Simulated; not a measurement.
## Single-point calculation, with input and output: SnSeS

SnSeS (slab, 3 atoms in the cell), computed with DFT PBE+D3(BJ), scalar-relativistic, plane waves, PAW, no spin polarisation.

It belongs to a series of runs on one base structure; here: clean surface.

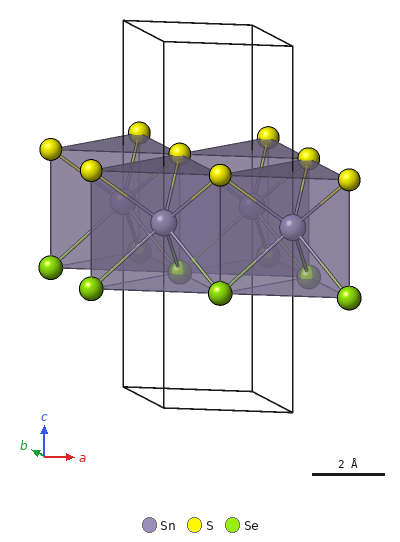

**Figure 1.** The structure as given in the input (polyhedral view of the cell of the calculation, with the vacuum cut short, seen slightly off an axis; polyhedra are completed across the faces of the cell). An atom can appear more than once, as a periodic image.

**Results in brief**

| quantity | value |
| --- | --- |
| outcome | converged |
| electrons treated | 36 |
| free energy | −12396.3074 eV |
| work function, top face | 5.83 eV |
| work function, bottom face | 5.47 eV |
| Fermi energy | −1.442 eV |
| gap on the k-point mesh | 0.16 eV |
| work function (upper face) | 5.83 eV |
| largest force (length of the vector) | 0.008 eV/Å |
| hardware | 1 thread of Arm Neoverse N1, 98 GiB of memory available, shared host |
| wall time | 2 min |
| peak memory | 0.72 GiB |

**Remarks**

Notes on the run: the exchange-correlation potential is rough where the density is thin.

**Input**
```yaml
crystal:
  lattice:
    - [3.6676202836, 0.0, 0.0]
    - [-1.8338101418, 3.176252337, 0.0]
    - [0.0, 0.0, 20.3346970181]
  atoms:
    - { symbol: Sn, position: [0.0, 0.0, 0.5039488852] }
    - { symbol: S, position: [0.3333333333, 0.6666666667, 0.5819952472] }
    - { symbol: Se, position: [0.3333333333, 0.6666666667, 0.4180047528] }
basis:
  ecutwfc: 420.0
  fft_grid_basis: typed
kpoints:
  mp_grid: { grid: [33, 33, 1] }
hamiltonian:
  xc: pbe
  dispersion: d3bj
  pseudopotentials: { kind: paw }
scf:
  occupations: { method: gaussian, width: 0.05 }
output:
  forces: true
  eigenvalues: true
  band_densities:
    - { e_range: [-2.1, -1.3] }
    - { e_range: [-1.3, -0.7] }
    - { e_range: [-0.7, -0.35] }
    - { e_range: [-0.35, 0.0] }
    - { e_range: [0.0, 0.35] }
    - { e_range: [0.35, 0.7] }
    - { e_range: [0.7, 1.3] }
    - { e_range: [1.3, 1.9] }
  band_residual_tolerance: 1.0e-05
  write_potential: true
  elf: true
  write_density: true
  volumetric_format: npy
efield:
  axis: 3
  dipole_correction: true
  ramp_width: 0.04
checkpoint:
  read: start.run
  write: ck
  compress: false
  write_wavefunctions: false
  write_every: 100000
```

Run as:
```bash
dft run input.yaml --threads 1 --pin off --max-ram 2211MiB --backend cpu --events-out ev --progress --plain --runs-dir out
```

**Log**
```
Engine: dft, aarch64-unknown-linux-gnu
Pseudopotentials: kind: paw
Pseudopotential: Sn, paw, valence charge 14, recommended cutoff 420 eV (normal), Sn.paw
Pseudopotential: S, paw, valence charge 6, recommended cutoff 420 eV (normal), S.paw
Pseudopotential: Se, paw, valence charge 16, recommended cutoff 420 eV (normal), Se.paw
Functional definition: PBE
  parameter kappa = 0.804
  parameter beta = 0.06672455060314922
  exchange = pbe_x(kappa = kappa, mu = beta*pi^2/3)
  correlation = pbe_c(beta = beta)
Crystal: 3 atoms, lattice volume = 236.885 Å³
Basis set: ecut = 420 eV, 4615 PW (Γ), exchange–correlation on 50×50×288 points (8 copies of the dense FFT grid, shifted against one another)
Bands: 22, of which v1, the nominal top of the filled ones, is band 18 counted from 1 (17 counted from 0)
Symmetry: 6 space group operations
Space group: P3m1 (ITA 156), of the structure as read, at distance tolerance 6.2e-5 Å
k-points: 108 of 1089 (time reversal used)
Non-local potential: Sn, projectors of the file, l = 0: 2, l = 1: 2, l = 2: 2, l = 3: 2
Non-local potential: S, projectors of the file, l = 0: 2, l = 1: 2, l = 2: 2
Non-local potential: Se, projectors of the file, l = 0: 2, l = 1: 2, l = 2: 3, l = 3: 1
PAW form: soft (Blöchl's): semilocal exchange-correlation on the pseudo side does not see the compensation charge
PAW one-centre angular grid: Sn, 590 points (default); XC on 64 Gauss nodes
PAW one-centre angular grid: S, 110 points (default); XC on 64 Gauss nodes
PAW one-centre angular grid: Se, 590 points (default); XC on 64 Gauss nodes
Initial density: read from a saved state, or passed on in memory by an earlier SCF of this step, an earlier step, the calling program or the single point that the run made first
Initial wavefunctions: pseudopotential atomic-orbital guess
Functional: x = pbe(κ = 0.804, μ = 0.2195149727645171), c = pbe(β = 0.06672455060314922)
iter 1 solved again at ethr=3.74e-7 eV; its pass at ethr=3.10e-3 eV (dr2=1.35e-4 eV) is discarded
SCF iter   1: F=—  HF=-12396.307360 eV  |F-HF|=—  |Δ(HF+E_count)|=         —  Δρ=5.50e-5  dr2=2.02e-5  ethr=3.74e-7  p=-0.023 e·Å  D=-1.78e-2 V/Å  ΔV_dip=0.36 eV  dr2_dipole=2.52e-6  V_vac-E_F(+/−)=5.83/5.47 eV  ⟨swp⟩=4.1  Hψ=21389  notcnv=0
efield: sawtooth ramp at fractional position 0.9800 (handed on by an earlier solve), width 0.0400; the density the first Hamiltonian is built on has a dipole p = -0.023 e·Å; the dipole correction subtracts the counter field D = -1.78e-2 V/Å, which shifts the + side's vacuum level by +0.36 eV against the − side's; the planar-averaged density in the ramp window peaks in size at 6.9e-6 e/Å³
preconditioner: auto → Resta (q_TF=auto, 1.993 Å⁻¹)  ε∞=2.2  [insulator: Δε(μ)=0.160 eV  Ē_g=8.990 eV  σ=0.050 eV  W_gap=0.98  n_scr=18 (ndim 8)  ℏωp=9.7 eV  f_vac=0.665  D(μ)=0.02/eV (n_scr^D=0)  ε∞_Penn≈2.2  vacuum switching on, ρ_ref=5.9e-3 e/Å³]
SCF iter   2: F=—  HF=-12396.307419 eV  |F-HF|=—  |Δ(HF+E_count)|=   5.99e-5  Δρ=4.95e-5  dr2=4.58e-5  ethr=5.62e-8  p=-0.024 e·Å  D=-1.82e-2 V/Å  ΔV_dip=0.37 eV  dr2_dipole=1.39e-5  V_vac-E_F(+/−)=5.84/5.47 eV  ⟨swp⟩=2.1  Hψ=2973  notcnv=0
SCF iter   3: F=—  HF=-12396.307414 eV  |F-HF|=—  |Δ(HF+E_count)|=   5.10e-6  Δρ=1.90e-5  dr2=2.51e-6  ethr=5.62e-8  p=-0.023 e·Å  D=-1.77e-2 V/Å  ΔV_dip=0.36 eV  dr2_dipole=3.64e-7  V_vac-E_F(+/−)=5.83/5.47 eV  ⟨swp⟩=2.0  Hψ=2593  notcnv=0
SCF iter   4: F=-12396.307414 eV  HF=-12396.307414 eV  |F-HF|=2.74e-8  |Δ(HF+E_count)|=   2.79e-7  Δρ=5.51e-6  dr2=9.90e-8  ethr=2.78e-10  p=-0.023 e·Å  D=-1.78e-2 V/Å  ΔV_dip=0.36 eV  dr2_dipole=1.60e-11  V_vac-E_F(+/−)=5.83/5.47 eV  ⟨swp⟩=15.8  Hψ=21248  notcnv=0
SCF 1 converged in 4 iterations: F = -12396.307414 eV  dr2 = 9.90e-8
  greatest PAW one-centre occupation: 1.000 electrons in one spin orbital (limit 2), on the Se atom at site 2 (counted from 0), in its partial waves of l = 2
WARN: The input density's exchange-correlation potential varies sharply where the density is thin. Do not read a vacuum level from v_tot or v_xc, or from such a field of the output density. On a cell that repeats whose density bears no net charge and no dipole along the vacuum's axis use v_es (v_loc + v_h of the components); under efield.dipole_correction with no amplitude use v_es + v_field, which holds any external_charges[].barrier, or the levels of the report's work_function block, which leave it out; under a non-zero efield.amplitude the vacuum is tilted and has no level; on a cell that repeats and bears such a dipole with no correction it is tilted too, and efield.dipole_correction with no amplitude gives each side of its ramp a level where efield: is served; in a cell that repeats whose density bears a net charge (total_charge, or a fill off its count) it is curved and has none; of a slab under crystal.periodic whose density bears no net charge use v_es, which has a level on each side, short of where the two are joined; of another it falls or rises all the way out and has none; of a slab beside external_charges read slab_vacuum_level instead, which it has where they leave it neutral. The grid or the basis barely resolves most such structure, and the values can differ between equally converged runs; as a rule a tighter scf.convergence.dr2_threshold does not remove it. Where the density itself ripples (under the LDA too) a higher basis.ecutwfc lessens it. The files hold the spikes' plane waves up to the density's cutoff. Files: v_tot and the like, and their columns of v_z.tsv (output.write_potential); v_xc and the like, and their columns of v_comp_z.tsv (output.write_potential_components); where files of the output density stand in their place, no point of their own thin density is over the threshold below, and this is of outcome.potential() and, of a run that writes arrays (npy), the arrays of these names. Measured: with its Gaussian average of σ = 0.25 Å subtracted twice, the exchange-correlation potential is over 0.1 eV at 5 of the grid points where the equally averaged density (valence and model cores) is under 1e-3 e/Å³, and 0.128 eV at the most among them, at an averaged density of 5.4e-8 e/Å³. See output.write_potential in the manual, Limitations
SCF converged after 4 iterations
Free energy (F): -12396.307414 eV
Harris-Foulkes:  -12396.307414 eV  (|F-HF|=2.74e-8)
Internal energy: -12396.307391 eV  (E = F + TS)
E sigma→0 (E₀):  -12396.307403 eV
Entropy (-TS):   -0.000023 eV (-0.008 meV/atom)
Fermi energy:    -1.441654 eV
Dipole field:    D = -0.017763 V/Å  (p = -0.023254 e·Å, saw-weighted, corrected)
Work function:   Φ+ = 5.8337 eV   Φ− = 5.4725 eV
Levels:          The Fermi level and band energies are counted from a zero that moves with the ramp; work functions are not
--- Per-component energies (eV) ---
  E_band       = -831.472183
  E_kinetic    = 411.574970
  E_local      = -23923.095677  (includes V_loc(G=0)·N_el)
  E_nonlocal   = -597.916762
  E_hartree    = 11853.103264
  E_xc         = -581.578073
  E_vxc        = -279.003230  (∫ρ·V_xc dr)
  E_paw        = -6652.820202  (= ΣΔE_a)
  E_vpaw       = -148.964670  (= ΣTr[D̂ρ^β])
  E_aug_tail   = -0.000595  (compensation charges beyond the density's cutoff)
  E_efield     = 0.000207  (sawtooth field / dipole correction)
  E_vefield    = -0.275791  (∫n·V_field dr)
  E_ewald      = 7095.160956
  E_disp       = -0.735478  (pairwise vdW)
  E_smearing   = -0.000023  (= −TS)
  E_closure    = 0.000000  (closes the sum)
  Σ components = -12396.307414   (vs F -12396.307414, Δ=0.00e0)
--- Forces (eV/Å), atoms counted from 1 ---
  atom   1  Sn     0.00000000     0.00000000     0.00141525
  atom   2  S      0.00000000     0.00000000    -0.00771709
  atom   3  Se     0.00000000     0.00000000     0.00630074
  max |Σ_I F_I| component: 1.09e-6 eV/Å
--- Band table (eV; the first three rows and the last of 108) ---
  k-point 0: bands = ["-48.6271", "-48.6271", "-48.6029", "-48.6029", "-48.5950", "-23.3873", "-23.3873", "-23.3000", "-23.2866", "-23.2866", "-15.6380", "-14.2057", "-8.0417", "-3.4550", "-2.7175", "-2.7175", "-1.5210", "-1.5210", "-0.9064", "2.3823", "2.8786", "2.8786"]
  k-point 1: bands = ["-48.6271", "-48.6271", "-48.6029", "-48.6029", "-48.5950", "-23.3875", "-23.3867", "-23.2997", "-23.2872", "-23.2867", "-15.6282", "-14.1980", "-8.0397", "-3.4507", "-2.8077", "-2.7335", "-1.6085", "-1.5319", "-0.8144", "2.4390", "2.8249", "2.9006"]
  k-point 2: bands = ["-48.6271", "-48.6271", "-48.6029", "-48.6029", "-48.5950", "-23.3880", "-23.3848", "-23.2986", "-23.2889", "-23.2870", "-15.5988", "-14.1751", "-8.0345", "-3.4400", "-3.0429", "-2.7804", "-1.8160", "-1.5635", "-0.6161", "2.5851", "2.6905", "2.9638"]
  k-point 107: bands = ["-48.6266", "-48.6265", "-48.6032", "-48.6031", "-48.5945", "-23.3731", "-23.3453", "-23.3405", "-23.3148", "-23.2561", "-13.8721", "-13.0309", "-9.0206", "-6.3474", "-5.4423", "-5.0796", "-4.0753", "-2.0409", "-0.5405", "0.8589", "4.4330", "4.6911"]
--- Band densities, each state counted as filled ---
  window                                       electrons  max residual (eV)  cut levels
  e_range: [-2.1, -1.3]                         1.500459             3.5e-9           0
  e_range: [-1.3, -0.7]                         2.086318             3.5e-9           0
  e_range: [-0.7, -0.35]                        0.664830             3.5e-9           0
  e_range: [-0.35, 0]                           0.191001             3.1e-9           0
  e_range: [0, 0.35]                            0.176309             3.4e-6           0
  e_range: [0.35, 0.7]                          0.376492             3.3e-6           0
  e_range: [0.7, 1.3]                           0.995409             3.4e-6           0
  e_range: [1.3, 1.9]                           0.451791             3.3e-6           0
```

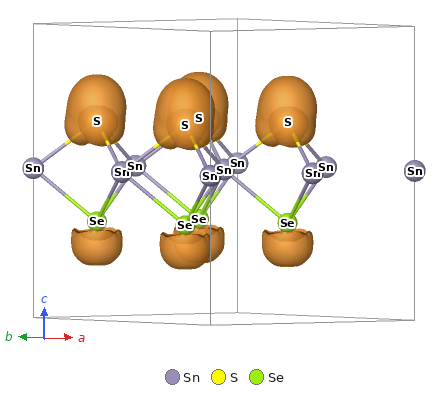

**Figure 2.** Isosurface of the ELF at 0.8 (orange), seen at an oblique angle. Core shells and regions of very low density are left out. Sticks mark near contacts. Profiles from the grid: Sn–S (2.65 Å): the ELF is about 0.55 at the midpoint. Sn–Se (2.75 Å): the ELF is about 0.60 at the midpoint. Core electrons are frozen (PAW), so the fields are smoothed inside the atomic spheres.

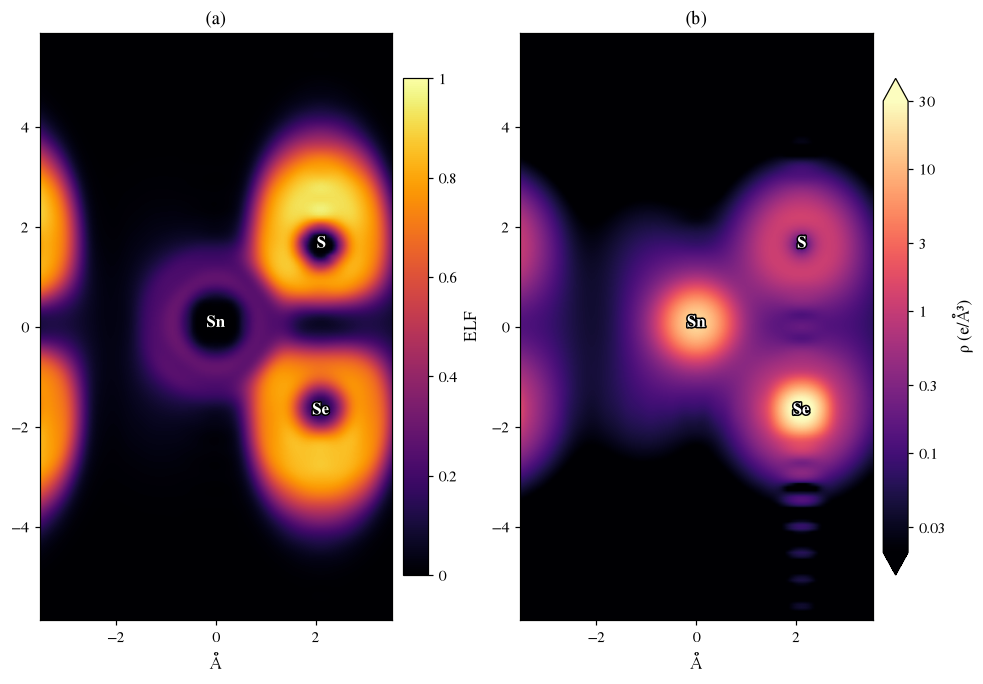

**Figure 3.** (a) ELF; (b) valence electron density on the (110) plane of the calculation cell, a cut from vacuum to vacuum. Sn–S (2.65 Å): ρ at the midpoint is about 0.4 e/Å³; the ELF is about 0.55 at the midpoint. Sn–Se (2.75 Å): ρ is about 0.38 e/Å³ halfway; the ELF is about 0.60 at the midpoint. The density dies away to nearly zero in the vacuum.

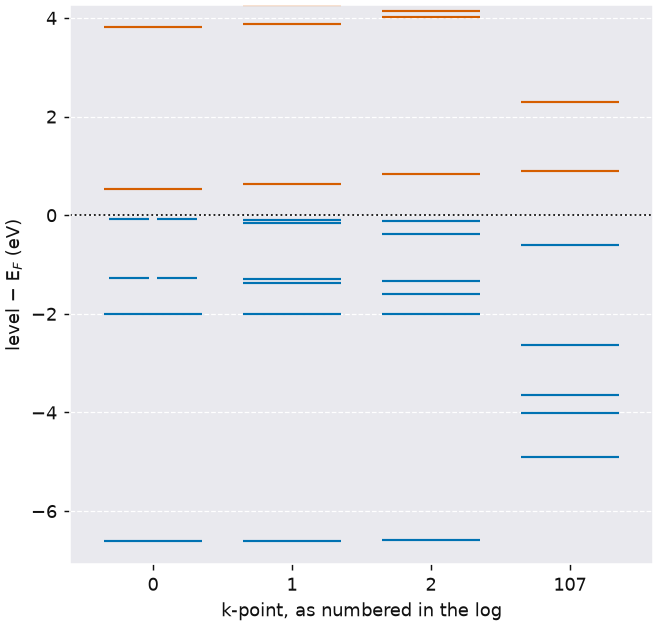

**Figure 4.** Kohn–Sham levels near the Fermi level (dotted) at the few k-points that the log prints; levels within 0.02 eV of each other stand side by side. Among these points the highest filled and lowest empty levels are 0.61 eV apart; the gap on the full mesh, 0.16 eV, has an edge at a point that isn't printed.
